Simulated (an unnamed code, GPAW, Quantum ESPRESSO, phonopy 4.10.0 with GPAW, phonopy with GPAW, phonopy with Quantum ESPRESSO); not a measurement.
# KSrH3 (Pm-3m): modes at Γ in several programs, part 2 of 2

Aim: the zone-centre modes of KSrH3 (Pm-3m) from the forces on displaced atoms, in more than one program.

unnamed code; DFT LDA, scalar-relativistic, plane waves, PAW (first level; the others are named where they enter).

So far. Step 4 (Relaxation): Little changed from the start: no atom moved by 0.005 Å and no cell edge by 0.1 %. Step 5 (Tight relaxation): The pressure is down to 0.004 GPa, small enough for phonons. The relaxed cell has a = 4.649 Å (conventional setting).

The structure was built from a prototype and need not be the compound's stable phase.

## Step 6: Reference phonons by linear response

Linear response needs no supercell and no finite shift, so it serves as the reference. The response to a field is asked too, for the Born charges and infrared strengths.

input.yaml reads:

```yaml
crystal:
  lattice:
    - [4.6492575744, 0.0, 0.0]
    - [0.0, 4.6492575744, 0.0]
    - [0.0, 0.0, 4.6492575744]
  atoms:
    - { symbol: K, position: [0.0, 0.0, 0.0] }
    - { symbol: Sr, position: [0.5, 0.5, 0.5] }
    - { symbol: H, position: [0.5, 0.5, 0.0] }
    - { symbol: H, position: [0.5, 0.0, 0.5] }
    - { symbol: H, position: [0.0, 0.5, 0.5] }
kpoints:
  mp_grid: { grid: [6, 6, 6] }
hamiltonian:
  xc: lda
scf:
  occupations: { method: fixed }
output:
  eigenvalues: true
phonons:
  method: dfpt
  dielectric: true
  rigid_motions: translations
```

Started as:

```bash
dft run input.yaml --threads 2 --pin off --max-ram 5120MiB --backend cpu --events-out ev --progress --plain --runs-dir out
```

Numbers of over 12 decimals in the logs are rounded to 6 here.

Output:

```text
[...]
Crystal: 5 atoms, lattice volume = 100.496 Å³
Basis set: ecut = 420 eV, 1935 PW (Γ), exchange–correlation on 64×64×64 points (8 copies of the dense FFT grid, shifted against one another)
Bands: 16, of which v1, the nominal top of the filled ones, is band 11 counted from 1 (10 counted from 0)
Symmetry: 48 space group operations
k-points: 80 of 216 (irreducible under 2 space group operations, time reversal used)
[...]
SCF iter   1: F=—  HF=-4989.029214 eV  |F-HF|=—  |Δ(HF+E_count)|=         —  Δρ=1.02e-2  dr2=9.03e-2  ethr=1.77e-3  ⟨swp⟩=5.0  Hψ=6521  notcnv=0  defer=132
[...]
SCF iter   8: F=-4988.996182 eV  HF=-4988.996182 eV  |F-HF|=4.55e-12  |Δ(HF+E_count)|=  1.09e-11  Δρ=7.31e-8  dr2=4.68e-12  ethr=1.00e-12  ⟨swp⟩=13.8  Hψ=10016  notcnv=0
SCF 1 converged in 8 iterations: F = -4988.996182 eV  dr2 = 4.68e-12
[...]
DFPT response loops at Γ: preconditioner auto → none (the input reference at scf.mixing.eps_inf says where Resta's filter doesn't serve); β = 0.50; Broyden in place of MSR1
── the response to a field inside a basis, on 6×6×6 k-points: an SCF that follows is theirs, and a resumed run solves both again ──
Bands: 12, of which v1, the nominal top of the filled ones, is band 11 counted from 1 (10 counted from 0)
k-points: 10 of 216
[...]
Eigensolver: Dense (10 Hₖ)
SCF iter   1: F=—  HF=-4988.995283 eV  |F-HF|=—  |Δ(HF+E_count)|=         —  Δρ=1.54e-4  dr2=4.37e-6  ethr=1.00e-1
[...]
SCF iter   3: F=-4988.995286 eV  HF=-4988.995286 eV  |F-HF|=2.75e-9  |Δ(HF+E_count)|=   7.04e-7  Δρ=3.85e-6  dr2=6.37e-9  ethr=5.05e-9
SCF 1 converged in 3 iterations: F = -4988.995286 eV  dr2 = 6.37e-9
[...]
SCF converged after 8 iterations
Free energy (F): -4988.996182 eV
[...]
Internal energy: -4988.996182 eV  (E = F + TS)
E sigma→0 (E₀):  -4988.996182 eV
Fermi energy:    1.925424 eV
[...]
--- Band table (eV; the first three rows and the last of 80) ---
  k-point 0: bands = [... 7 lower, -10.9505, -0.9872, 1.0721, 1.0721, 8.1350, 8.1350, 8.1350, 8.7293, ... 1 higher]
  k-point 1: bands = [... 7 lower, -10.9509, -0.7836, 1.1193, 1.1680, 7.6314, 7.8139, 7.8139, 8.2519, ... 1 higher]
  k-point 2: bands = [... 7 lower, -10.9518, -0.3105, 1.2195, 1.3041, 7.0117, 7.3647, 7.3647, 7.5825, ... 1 higher]
  k-point 79: bands = [... 7 lower, -10.9914, 1.9254, 1.9254, 1.9254, 5.2626, 5.2626, 5.2626, 7.9065, ... 1 higher]
--- Phonons (Γ-DFPT): 4 representative perturbations + reference, on 80 of 216 k-points (Σ response iterations 12) ---
  k mesh reduced under 2 symmetry operations, with k and −k counted as one. Each operation leaves every solved perturbation unchanged. A smaller set is not considered because the run solves the response to a homogeneous field
  ASR residual: 2.057e-4 → 0.000e0 eV/Å²; symmetrization residual: 2.650e-7 eV/Å²
  ASR residual per site (eV/Å²): 4.11e-5 2.06e-4 3.06e-5 3.06e-5 3.06e-5
  Γ frequencies (cm⁻¹): -242.85 -242.85 -242.85 -158.03 -158.03 -158.03 0.00 0.00 0.00 178.95 178.95 178.95 1217.34 1217.34 1217.34
  ε∞ (high-frequency dielectric tensor):
        3.303210     0.000000     0.000000
        0.000000     3.303210     0.000000
        0.000000     0.000000     3.303210
  softest optical mode at Γ: -242.85 cm⁻¹; the repairs (sum rule, projections) moved no ω² at Γ by more than (3.06 cm⁻¹)²
  Born effective charges Z* (e; rows j = field, columns β = displacement):
    site 0:
         1.18554   -0.00000   -0.00000
         0.00000    1.18554    0.00000
        -0.00000    0.00000    1.18554
    site 1:
         1.71213    0.00000    0.00000
        -0.00000    1.71213    0.00000
        -0.00000    0.00000    1.71213
    site 2:
        -0.92642   -0.00000   -0.00000
         0.00000   -0.92642    0.00000
         0.00000    0.00000   -1.04484
    site 3:
        -0.92642   -0.00000   -0.00000
         0.00000   -1.04484    0.00000
        -0.00000    0.00000   -0.92642
    site 4:
        -1.04484   -0.00000   -0.00000
         0.00000   -0.92642    0.00000
        -0.00000    0.00000   -0.92642
  Z* charge neutrality: 2.704e-6 e pre-enforcement
  solved inside a basis spanned on kpoints, on 6×6×6 k-points, its susceptibility summed on 10×10×10: ε∞ is read to err by 7.4e-3, Z* by 1.0e-2 e (field_mesh: kpoints solves on kpoints); Z* is corrected for what the basis lacks
  optical modes at Γ without the LO–TO term, one row a degenerate level:
      ω (cm⁻¹)  modes    IR ((D/Å)²/amu)
       -242.85      3             0.0000
       -158.03      3            82.1201
        178.95      3            46.6410
       1217.34      3            68.8605
  optical modes at Γ + LO–TO along q̂ = [1.0000, 0.0000, 0.0000]:
      ω (cm⁻¹)  modes    IR ((D/Å)²/amu)
       -242.85      3             0.0000
       -158.03      2            54.7468
         90.70      1             0.4632
        178.95      2            31.0940
        495.24      1            33.1045
       1217.34      2            45.9070
       1287.91      1            32.3062
  optical modes at Γ + LO–TO along q̂ = [0.0000, 1.0000, 0.0000]:
      ω (cm⁻¹)  modes    IR ((D/Å)²/amu)
       -242.85      3             0.0000
       -158.03      2            54.7468
         90.70      1             0.4632
        178.95      2            31.0940
        495.24      1            33.1045
       1217.34      2            45.9070
       1287.91      1            32.3062
  optical modes at Γ + LO–TO along q̂ = [0.0000, 0.0000, 1.0000]:
      ω (cm⁻¹)  modes    IR ((D/Å)²/amu)
       -242.85      3             0.0000
       -158.03      2            54.7468
         90.70      1             0.4632
        178.95      2            31.0940
        495.24      1            33.1045
       1217.34      2            45.9070
       1287.91      1            32.3062
```

The job ended after 36 s (2 threads of Arm Neoverse V1, shared host; peak memory 0.7 GiB; 70 s of CPU time).

Numbers from this step:

```
sum-rule residual before enforcement             : 2.06e-4 eV/Å²
miss of the charge sum rule                      : 2.70e-6 e
estimated error of the dielectric tensor         : 0.007445
estimated error of the Born charges              : 0.01045 e
highest optical zone-centre mode (no LO-TO term) : 1217 cm⁻¹
lowest optical zone-centre mode                  : -242.8 cm⁻¹
mean high-frequency dielectric constant          : 3.303
largest Born charge in size (third of the trace) : 1.712 e
highest mode moved by the LO-TO term             : 1288 cm⁻¹
```

No LO-TO term; unit eigenvectors of the mass-weighted matrix. Modes at Γ, with each element's share of the kinetic energy (negative means imaginary):

| mode | frequency (cm⁻¹) | symmetry | K % | Sr % | H % |
| --- | --- | --- | --- | --- | --- |
| 1 | -242.8 | T2u | 0 | 0 | 100 |
| 2 | -242.8 | T2u | 0 | 0 | 100 |
| 3 | -242.8 | T2u | 0 | 0 | 100 |
| 4 | -158.0 | T1u | 37 | 8 | 55 |
| 5 | -158.0 | T1u | 36 | 8 | 55 |
| 6 | -158.0 | T1u | 37 | 8 | 55 |
| 7 | 0.0 | T1u | 30 | 68 | 2 |
| 8 | 0.0 | T1u | 30 | 68 | 2 |
| 9 | 0.0 | T1u | 30 | 68 | 2 |
| 10 | 179.0 | T1u | 33 | 23 | 43 |
| 11 | 179.0 | T1u | 33 | 23 | 43 |
| 12 | 179.0 | T1u | 33 | 23 | 43 |
| 13 | 1217.3 | T1u | 0 | 1 | 99 |
| 14 | 1217.3 | T1u | 0 | 1 | 99 |
| 15 | 1217.3 | T1u | 0 | 1 | 99 |

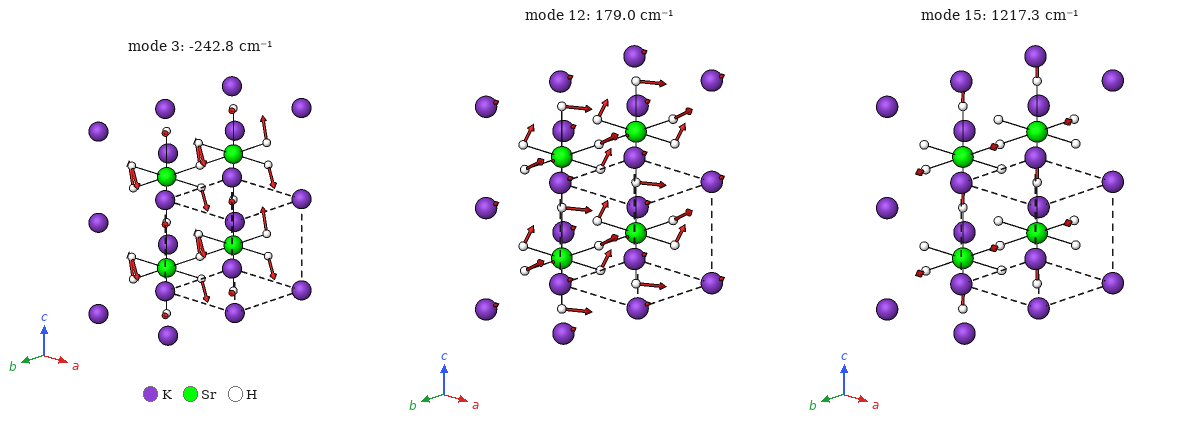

Displacement patterns of modes 3, 12 and 15 at Γ; arrows are exaggerated. 1×2×2 cells are drawn. Some periodic images of atoms are drawn too.

Transverse modes; imaginary modes left out. Infrared lines, with heights relative to the strongest:

| position (cm⁻¹) | label | IR intensity ((D/Å)²/amu), degenerate modes summed, relative |
| --- | --- | --- |
| 179 | T1u | 68 |
| 1217 | T1u | 100 |

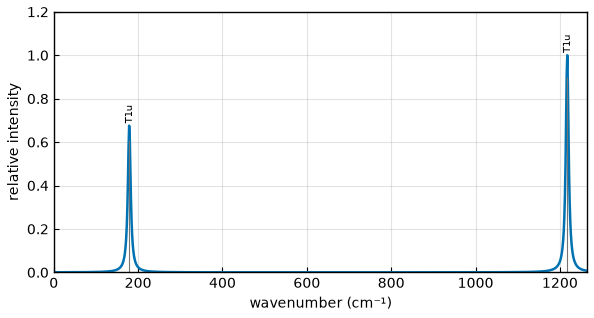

The infrared spectrum, broadened with Lorentzians of width 8 cm⁻¹; bars mark the lines.

The lowest optical mode at Γ is imaginary, 243i cm⁻¹.

## Step 7: Displaced cells, GPAW LDA

At the zone centre all cells move alike, so single atoms of the unit cell are moved, by 0.02 Å along the few directions that symmetry leaves unlike. Plane waves don't move with the atoms and converge with the cutoff; the PAW setups add fixed atomic parts.

This step: DFT LDA, scalar-relativistic, plane waves, GPAW PAW setups (GPAW 26.7.0).

forces.py reads:

```python
import os
import numpy as np
from ase.io import read, write
from gpaw import GPAW, PW, FermiDirac
from glob import glob
from ase.parallel import parprint, world

def calculator(label):
    return GPAW(mode=PW(600), xc='LDA', kpts={'size': (6, 6, 6), 'gamma': True}, occupations=FermiDirac(0.01),
                convergence={'forces': 1e-4, 'density': 1e-7}, maxiter=200, txt=label + '.txt')

forces = []
for name in sorted(glob('POSCAR-*')):
    atoms = read(name, format='vasp')
    atoms.calc = calculator(name.replace('POSCAR', 'disp'))
    forces.append(atoms.get_forces())
    parprint(name, 'energy', round(atoms.get_potential_energy(), 6), 'eV  largest force', round(float(abs(forces[-1]).max()), 5), 'eV/A', flush=True)
if world.rank == 0:
    np.save('forces.npy', np.array(forces))
```

POSCAR reads:

```
K  Sr H 
 1.0000000000000000
     4.6492575744000000    0.0000000000000000    0.0000000000000000
     0.0000000000000000    4.6492575744000000    0.0000000000000000
     0.0000000000000000    0.0000000000000000    4.6492575744000000
 K   Sr  H  
   1   1   3
Direct
  0.0000000000000000  0.0000000000000000  0.0000000000000000
  0.4999999999999999  0.4999999999999999  0.4999999999999999
  0.4999999999999999  0.4999999999999999  0.0000000000000000
  0.4999999999999999  0.0000000000000000  0.4999999999999999
  0.0000000000000000  0.4999999999999999  0.4999999999999999
```

displace.py reads:

```python
import phonopy
from phonopy.interface.calculator import read_crystal_structure, write_supercells_with_displacements

cell, info = read_crystal_structure('POSCAR', interface_mode='vasp')
ph = phonopy.Phonopy(cell, supercell_matrix=[1, 1, 1], primitive_matrix='P')
ph.generate_displacements(distance=0.02)
write_supercells_with_displacements('vasp', ph.supercell, ph.supercells_with_displacements)
ph.save('phonopy_disp.yaml')
print(len(ph.supercells_with_displacements), 'displaced supercells of', len(ph.supercell), 'atoms')
```

Started as:

```bash
python displace.py
mpirun -n 2 gpaw python forces.py
```

Output:

```text
POSCAR-001 energy -15.355152 eV  largest force 0.01662 eV/A
POSCAR-002 energy -15.353943 eV  largest force 0.12563 eV/A
POSCAR-003 energy -15.354658 eV  largest force 0.07793 eV/A
```

The largest force components lie between 0.017 and 0.13 eV/Å.

## Step 8: From forces to phonons, GPAW LDA

Forces over shifts give the constants, symmetry fills in the rest, and the drift of the forces is removed so that the acoustic modes vanish at Γ.

phonons.py reads:

```python
import numpy as np
import phonopy

ph = phonopy.load('phonopy_disp.yaml', produce_fc=False, is_nac=False)
f = np.load('forces.npy')
ph.forces = f - f.mean(axis=1, keepdims=True)
ph.produce_force_constants()
ph.symmetrize_force_constants()
ph.run_qpoints([[0, 0, 0]])
print('THz', np.round(ph.qpoints.frequencies[0], 3))
ph.set_irreps([0, 0, 0], degeneracy_tolerance=0.05)
ph.show_irreps()
```

Started as:

```bash
python phonons.py
```

Output:

```text
THz [-7.303 -7.303 -7.303 -4.769 -4.769 -4.769 -0.    -0.     0.     5.345
  5.345  5.345 36.762 36.762 36.762]

-------------------------------
  Irreducible representations
-------------------------------
q-point: [0. 0. 0.]
Point group: m-3m
Point group at q-point: m-3m

Original rotation matrices:

     1         2         3         4         5         6
 --------  --------  --------  --------  --------  --------
  1  0  0  -1  0  0   0 -1  0   0  1  0  -1  0  0   1  0  0
  0  1  0   0 -1  0   1  0  0  -1  0  0   0 -1  0   0  1  0
  0  0  1   0  0 -1   0  0  1   0  0 -1   0  0  1   0  0 -1

     7         8         9        10        11        12
 --------  --------  --------  --------  --------  --------
  0  1  0   0 -1  0   1  0  0  -1  0  0   0 -1  0   0  1  0
 -1  0  0   1  0  0   0 -1  0   0  1  0  -1  0  0   1  0  0
  0  0  1   0  0 -1   0  0 -1   0  0  1   0  0 -1   0  0  1

    13        14        15        16        17        18
 --------  --------  --------  --------  --------  --------
 -1  0  0   1  0  0   0  1  0   0 -1  0   0  0  1   0  0 -1
  0  1  0   0 -1  0   1  0  0  -1  0  0   1  0  0  -1  0  0
  0  0 -1   0  0  1   0  0 -1   0  0  1   0  1  0   0 -1  0

    19        20        21        22        23        24
 --------  --------  --------  --------  --------  --------
  0  0  1   0  0 -1   0  0  1   0  0 -1   0  0  1   0  0 -1
  0 -1  0   0  1  0  -1  0  0   1  0  0   0  1  0   0 -1  0
  1  0  0  -1  0  0   0 -1  0   0  1  0  -1  0  0   1  0  0

    25        26        27        28        29        30
 --------  --------  --------  --------  --------  --------
  0  0 -1   0  0  1   0  0 -1   0  0  1   0  0 -1   0  0  1
  1  0  0  -1  0  0   0 -1  0   0  1  0  -1  0  0   1  0  0
  0 -1  0   0  1  0  -1  0  0   1  0  0   0  1  0   0 -1  0

    31        32        33        34        35        36
 --------  --------  --------  --------  --------  --------
  0  0 -1   0  0  1   0  1  0   0 -1  0   1  0  0  -1  0  0
[...]
37        38        39        40        41        42
 --------  --------  --------  --------  --------  --------
[...]
43        44        45        46        47        48
 --------  --------  --------  --------  --------  --------
[...]
Transformation matrix:

 1.000  0.000  0.000
 0.000  1.000  0.000
 0.000  0.000  1.000

Rotation matrices after transformation matrix:

     E         i        C4        S4       C4^2       sgh
 --------  --------  --------  --------  --------  --------
[...]
C4        S4       C4^2       sgh       C2        sgd
 --------  --------  --------  --------  --------  --------
[...]
C4^2       sgh       C2        sgd       C3        S6
 --------  --------  --------  --------  --------  --------
[...]
C2        sgd       C3        S6        C4        S4
 --------  --------  --------  --------  --------  --------
[...]
C3        S6        C2        sgd       C3        S6
 --------  --------  --------  --------  --------  --------
[...]
C4        S4        C3        S6        C4        S4
 --------  --------  --------  --------  --------  --------
[...]
0  1  0   0 -1  0   0  0  1   0  0 -1   0  0  1   0  0 -1
  1  0  0  -1  0  0   1  0  0  -1  0  0   0 -1  0   0  1  0

    C3        S6        C2        sgd       C3        S6
 --------  --------  --------  --------  --------  --------
  0 -1  0   0  1  0  -1  0  0   1  0  0   0 -1  0   0  1  0
  0  0  1   0  0 -1   0  0  1   0  0 -1   0  0 -1   0  0  1
 -1  0  0   1  0  0   0  1  0   0 -1  0   1  0  0  -1  0  0

    C2        sgd       C3        S6        C4        S4
 --------  --------  --------  --------  --------  --------
 -1  0  0   1  0  0   0  1  0   0 -1  0   1  0  0  -1  0  0
  0  0 -1   0  0  1   0  0 -1   0  0  1   0  0 -1   0  0  1
  0 -1  0   0  1  0  -1  0  0   1  0  0   0  1  0   0 -1  0

Character table:

  1 (  -7.303): T2u
    ( 3,   0.0) ( 3, 180.0) ( 1, 180.0) ( 1,   0.0) ( 1, 180.0) ( 1,   0.0)
    ( 1, 180.0) ( 1,   0.0) ( 1, 180.0) ( 1,   0.0) ( 1,   0.0) ( 1, 180.0)
    ( 1, 180.0) ( 1,   0.0) ( 1,   0.0) ( 1, 180.0) ( 0,   0.0) ( 0,   0.0)
    ( 1,   0.0) ( 1, 180.0) ( 0,   0.0) ( 0,   0.0) ( 1, 180.0) ( 1,   0.0)
    ( 0,   0.0) ( 0,   0.0) ( 1,   0.0) ( 1, 180.0) ( 0,   0.0) ( 0,   0.0)
    ( 1, 180.0) ( 1,   0.0) ( 0,   0.0) ( 0,   0.0) ( 1, 180.0) ( 1,   0.0)
    ( 0,   0.0) ( 0,   0.0) ( 1,   0.0) ( 1, 180.0) ( 0,   0.0) ( 0,   0.0)
    ( 1,   0.0) ( 1, 180.0) ( 0,   0.0) ( 0,   0.0) ( 1, 180.0) ( 1,   0.0)

  4 (  -4.769): T1u
    ( 3,   0.0) ( 3, 180.0) ( 1,   0.0) ( 1, 180.0) ( 1, 180.0) ( 1,   0.0)
    ( 1,   0.0) ( 1, 180.0) ( 1, 180.0) ( 1,   0.0) ( 1, 180.0) ( 1,   0.0)
    ( 1, 180.0) ( 1,   0.0) ( 1, 180.0) ( 1,   0.0) ( 0,   0.0) ( 0,   0.0)
    ( 1, 180.0) ( 1,   0.0) ( 0,   0.0) ( 0,   0.0) ( 1,   0.0) ( 1, 180.0)
    ( 0,   0.0) ( 0,   0.0) ( 1, 180.0) ( 1,   0.0) ( 0,   0.0) ( 0,   0.0)
    ( 1,   0.0) ( 1, 180.0) ( 0,   0.0) ( 0,   0.0) ( 1,   0.0) ( 1, 180.0)
    ( 0,   0.0) ( 0,   0.0) ( 1, 180.0) ( 1,   0.0) ( 0,   0.0) ( 0,   0.0)
    ( 1, 180.0) ( 1,   0.0) ( 0,   0.0) ( 0,   0.0) ( 1,   0.0) ( 1, 180.0)

  7 (  -0.000): T1u
[...]
10 (   5.345): T1u
[...]
13 (  36.762): T1u
    ( 3,   0.0) ( 3, 180.0) ( 1,   0.0) ( 1, 180.0) ( 1, 180.0) ( 1,   0.0)
    ( 1,   0.0) ( 1, 180.0) ( 1, 180.0) ( 1,   0.0) ( 1, 180.0) ( 1,   0.0)
    ( 1, 180.0) ( 1,   0.0) ( 1, 180.0) ( 1,   0.0) ( 0,   0.0) ( 0,   0.0)
    ( 1, 180.0) ( 1,   0.0) ( 0,   0.0) ( 0,   0.0) ( 1,   0.0) ( 1, 180.0)
    ( 0,   0.0) ( 0,   0.0) ( 1, 180.0) ( 1,   0.0) ( 0,   0.0) ( 0,   0.0)
    ( 1,   0.0) ( 1, 180.0) ( 0,   0.0) ( 0,   0.0) ( 1,   0.0) ( 1, 180.0)
    ( 0,   0.0) ( 0,   0.0) ( 1, 180.0) ( 1,   0.0) ( 0,   0.0) ( 0,   0.0)
    ( 1, 180.0) ( 1,   0.0) ( 0,   0.0) ( 0,   0.0) ( 1,   0.0) ( 1, 180.0)
```

Worked out from the results:

```
highest optical zone-centre mode (no LO-TO term) : 1226 cm⁻¹
lowest optical zone-centre mode                  : -243.6 cm⁻¹
```

No LO-TO term; unit eigenvectors of the mass-weighted matrix. The modes at Γ (shares of kinetic energy by element, %) (negative means imaginary):

| mode | frequency (cm⁻¹) | symmetry | K % | Sr % | H % |
| --- | --- | --- | --- | --- | --- |
| 1 | -243.6 | T2u | 0 | 0 | 100 |
| 2 | -243.6 | T2u | 0 | 0 | 100 |
| 3 | -243.6 | T2u | 0 | 0 | 100 |
| 4 | -159.1 | T1u | 36 | 8 | 56 |
| 5 | -159.1 | T1u | 36 | 8 | 56 |
| 6 | -159.1 | T1u | 36 | 8 | 56 |
| 7 | 0.0 | T1u | 30 | 68 | 2 |
| 8 | 0.0 | T1u | 30 | 68 | 2 |
| 9 | 0.0 | T1u | 30 | 68 | 2 |
| 10 | 178.3 | T1u | 34 | 24 | 43 |
| 11 | 178.3 | T1u | 34 | 24 | 43 |
| 12 | 178.3 | T1u | 34 | 24 | 43 |
| 13 | 1226.3 | T1u | 0 | 1 | 99 |
| 14 | 1226.3 | T1u | 0 | 1 | 99 |
| 15 | 1226.3 | T1u | 0 | 1 | 99 |

The highest optical mode goes from 1217 cm⁻¹ in the first level to 1226 cm⁻¹ in the same cell.

## Step 9: Side by side: unnamed-code LDA and GPAW LDA 600

Both runs label their modes, so like is set beside like.

Numbers from this step:

- root-mean-square difference: 4.56 cm⁻¹
- largest difference: 9 cm⁻¹

Optical modes, paired by symmetry label. Frequencies side by side, by row:

| q (reciprocal lattice) | mode | unnamed-code LDA (cm⁻¹) | GPAW LDA 600 (cm⁻¹) |
| --- | --- | --- | --- |
| 0 0 0 | 1 | -242.8 | -243.6 |
| 0 0 0 | 2 | -242.8 | -243.6 |
| 0 0 0 | 3 | -242.8 | -243.6 |
| 0 0 0 | 4 | -158 | -159.1 |
| 0 0 0 | 5 | -158 | -159.1 |
| 0 0 0 | 6 | -158 | -159.1 |
| 0 0 0 | 10 | 179 | 178.3 |
| 0 0 0 | 11 | 179 | 178.3 |
| 0 0 0 | 12 | 179 | 178.3 |
| 0 0 0 | 13 | 1217 | 1226 |
| 0 0 0 | 14 | 1217 | 1226 |
| 0 0 0 | 15 | 1217 | 1226 |

The largest difference on the solved modes is 9.0 cm⁻¹, 0.74 % of the first level's highest frequency, on a mode that goes from 1217 to 1226 cm⁻¹.

## Step 10: The ladder

Results are set side by side.

Optical modes at the zone centre, no LO-TO term. Levels:

| level | volume (Å³/atom) | highest (cm⁻¹) | median (cm⁻¹) | lowest optical (cm⁻¹) | imaginary modes | CPU time (s) |
| --- | --- | --- | --- | --- | --- | --- |
| unnamed-code LDA | 20.1 | 1217 | 10.5 | -242.8 | 6 | 69.5 |
| GPAW LDA 600 | 20.1 | 1226 | 9.6 | -243.6 | 6 | – |

The highest mode spans 1217.3 to 1226.2 cm⁻¹ over the rows.

## Step 11: What came out

```json
{
 "space group after relaxation": "Pm-3m",
 "volume per atom": "20.1 Å³",
 "gap on the k-mesh": "2.32 eV",
 "highest and lowest optical mode, unnamed-code LDA": "1217 and -243 cm⁻¹",
 "highest and lowest optical mode, GPAW LDA 600": "1226 and -244 cm⁻¹",
 "highest optical zone-centre mode (no LO-TO term) (first level)": "1217 cm⁻¹"
}
```

In words: With unnamed-code LDA the optical modes of KSrH3 at the zone centre run from 243i to 1217 cm⁻¹, so the structure is a saddle point at this level. Without the LO-TO term the highest polar mode is the transverse one. In the first level's cell, GPAW LDA 600 misses unnamed-code LDA by 0.37 % of its highest frequency (root mean square). Imaginary modes count as negative numbers here; near zero a small change of the force constants moves a frequency far, so these shares overstate differences in soft modes and another measure could rank the levels otherwise. Run on this crystal but set aside and not shown: Quantum ESPRESSO LDA (its cell was relaxed at a cutoff where Pulay stress shrinks it; it missed the first level by 0.42 % in the root mean square); CP2K LDA DZVP-MOLOPT-SR-GTH (Gaussian sets with semicore s-block shells gave wrong forces in tests; it missed the first level by 3.7 % in the root mean square). Every level has imaginary modes at the zone centre, so this structure is a saddle point. No LO-TO term was added to the displaced-cell results, so polar modes near Γ lack their splitting. These are harmonic frequencies at zero temperature: anharmonic shifts and linewidths and thermal expansion are left out. The structure is a hypothetical one, built on a prototype.

[Host names and launcher messages were left out of these logs when they were recorded.]

[Logs are printed without paths, hosts, clocks, repeated set-up lines and the standing remarks that a program may print on its own settings, such as how far it seeks lower states.]

[Hosts, paths, dates, database ids (printed as entryN), source tags and the programs' standing remarks are cut or masked in the printed files.]

[This study's Quantum ESPRESSO runs used version 7.5.]
